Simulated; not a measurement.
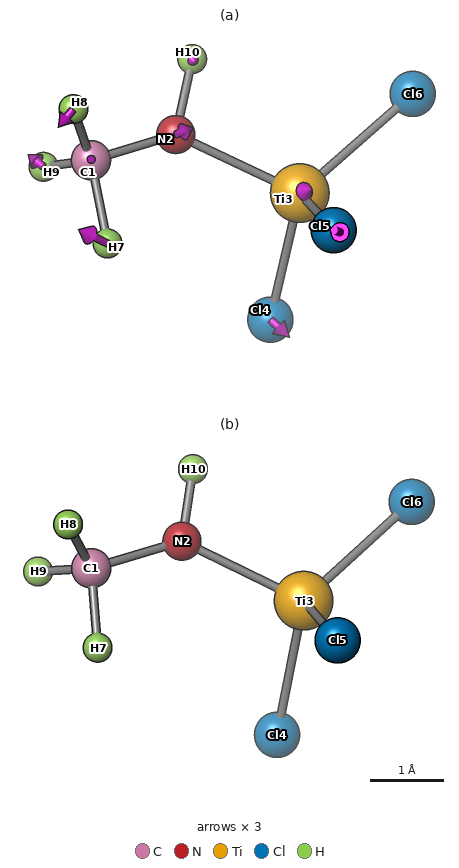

The structure of CH4Cl3NTi before (top) and after (bottom) a relaxation, at one scale. The purple arrows give the displacements, magnified 3 times.

Style: ball-and-stick. Shown at a tilt.

Method: RKS revPBE/cc-pVTZ.

The input:
```yaml
crystal:
  periodic: [false, false, false]
  atoms:
    - {symbol: C, position_ang: [0.663797, -1.263184, 0.618642]}
    - {symbol: N, position_ang: [0.408927, -0.002183, 0.464923]}
    - {symbol: Ti, position_ang: [-0.770957, 1.087245, -0.581396]}
    - {symbol: Cl, position_ang: [-2.645936, 0.211576, -0.330307]}
    - {symbol: Cl, position_ang: [0.159238, 0.508104, -2.810643]}
    - {symbol: Cl, position_ang: [-0.587415, 3.287413, -0.204735]}
    - {symbol: H, position_ang: [-0.161421, -1.692431, -0.123190]}
    - {symbol: H, position_ang: [1.775469, -1.372721, 0.410963]}
    - {symbol: H, position_ang: [0.292263, -1.619072, 1.486488]}
    - {symbol: H, position_ang: [0.849083, 0.845678, 1.162595]}
basis:
  gaussian: {orbitals: cc-pVTZ, fitting: {mean_field: def2-universal-jkfit}}
hamiltonian: {xc: {name: revPBE}}
relax: {f_tol: 0.001, max_steps: 2}
output: {forces: true}
```

Command:
```bash
dft run in.yaml --threads 4 --pin off --events-out ev --progress --plain --max-ram 11315MiB
```

Describe what moved and what it gained.

The relaxation stopped without meeting its thresholds, so the last structure isn't shown to be converged. The input was poor on purpose: steps. The largest move after the best rigid fit is that of H7, 0.20 Å. By element the largest moves are H 0.20 Å, Cl 0.17 Å, Ti 0.12 Å, N 0.11 Å, C 0.03 Å. Among the contacts that change: Ti3–Cl5 2.484 → 2.232 Å, Ti3–H7 2.882 → 3.055 Å, Ti3–Cl4 2.085 → 2.213 Å, N2–H10 1.183 → 1.089 Å. Among the angles between lasting bonds that change: H7–C1–H8 122.0° → 107.9°, N2–C1–H7 98.1° → 106.4°, N2–Ti3–Cl5 97.3° → 104.5°. The energy falls by 1.904 eV in 1 geometry step. The largest force component goes from 12 to 4.4 eV/Å.

Timing: the run behind this (10 atoms in its input) lasted 10 s of wall time on 4 threads of Arm Neoverse V2. The host was shared, so the time is rough. The program was a development build.
